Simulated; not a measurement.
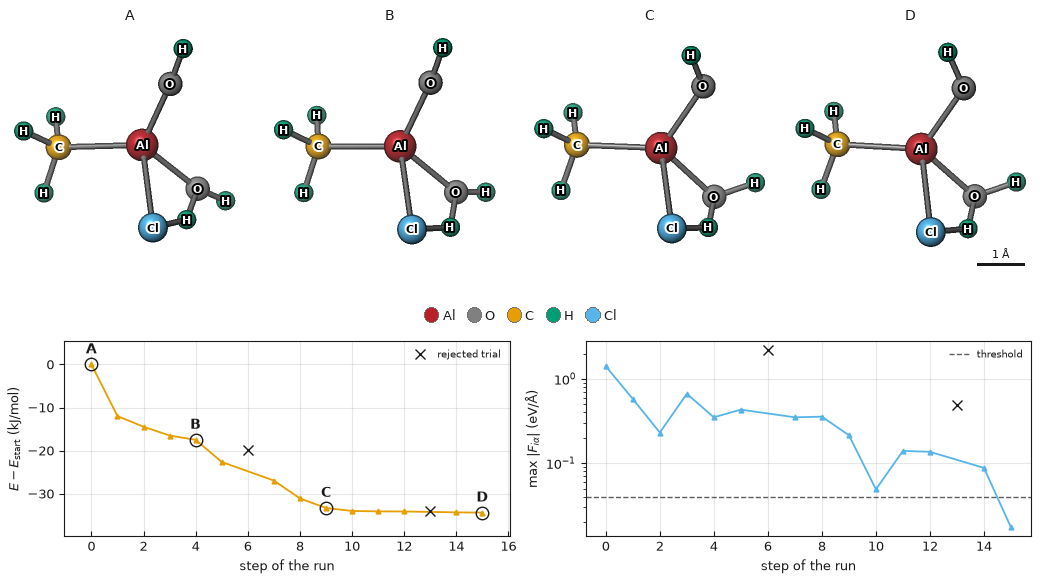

Frames of a constrained relaxation of CH$_{6}$AlClO$_{2}$, marked on the history of the run. Style: ball-and-stick. Shown at a tilt.

The reaction that was planned forms Al1–Cl6, O2–H5 and breaks Al1–O2, H5–Cl6 (atoms numbered from 1 in input order).

Computed with RKS PBE0-D4/def2-SVP. (held fixed: the distance between atoms 1 (Al) and 6 (Cl), the distance between atoms 2 (O) and 5 (H), the distance between atoms 1 (Al) and 2 (O), the distance between atoms 5 (H) and 6 (Cl), counting from 1; force threshold 0.04 eV/Å; at most 150 steps)

**What happens along the run?**

The atom that moves furthest after the best rigid fit is an H atom (0.67 Å). Largest moves by element: H 0.67 Å, O 0.40 Å, Cl 0.14 Å, Al 0.12 Å, C 0.09 Å. Some distances before and after: Al–O 1.645 → 1.715 Å, Al–C 1.986 → 1.940 Å, H–O 0.944 → 0.957 Å, C–H 1.091 → 1.103 Å. Bond angles that change, for instance: Al–O–H 175.1° → 126.1°, Al–O–H 160.2° → 120.3°, H–O–H 124.8° → 114.7°. Over 13 accepted moves (15 points after the start) the energy falls by 34.4 kJ/mol. Largest force component left free by the constraints: 1.4 eV/Å at the start, 0.017 eV/Å at the end. The line search rejected the trial steps at points 6, 13 of the run, counted from 0. From step 0 to 4: H atoms move most (0.19 Å), energy −17.5 kJ/mol. From step 4 to 9: an H atom moves most (0.50 Å), energy −15.8 kJ/mol. From step 9 to 15: an H atom moves most (0.18 Å), energy −1.08 kJ/mol.

| step | E − E(0), kJ/mol | largest force component, eV/Å | note |
| --- | --- | --- | --- |
| 0 | 0.00 | 1.4136 |  |
| 1 | -11.98 | 0.5790 |  |
| 2 | -14.45 | 0.2310 |  |
| 3 | -16.49 | 0.6664 |  |
| 4 | -17.49 | 0.3505 |  |
| 5 | -22.63 | 0.4322 |  |
| 6 | -19.78 | 2.2234 | rejected |
| 7 | -26.94 | 0.3506 |  |
| 8 | -31.08 | 0.3567 |  |
| 9 | -33.30 | 0.2150 |  |
| 10 | -33.99 | 0.0490 |  |
| 11 | -34.09 | 0.1402 |  |
| 12 | -34.11 | 0.1367 |  |
| 13 | -34.05 | 0.4965 | rejected |
| 14 | -34.32 | 0.0881 |  |
| 15 | -34.38 | 0.0173 |  |

Cost: the PBE0-D4/def2-SVP run behind this (11 atoms in its input) needed 16 s of wall time on 8 threads of Arm Neoverse V2. Launch command: `dft run in.yaml --threads 8 --pin off --events-out ev --progress --plain --max-ram 19148MiB`. The host was shared, so the time is rough. The program was a development build.
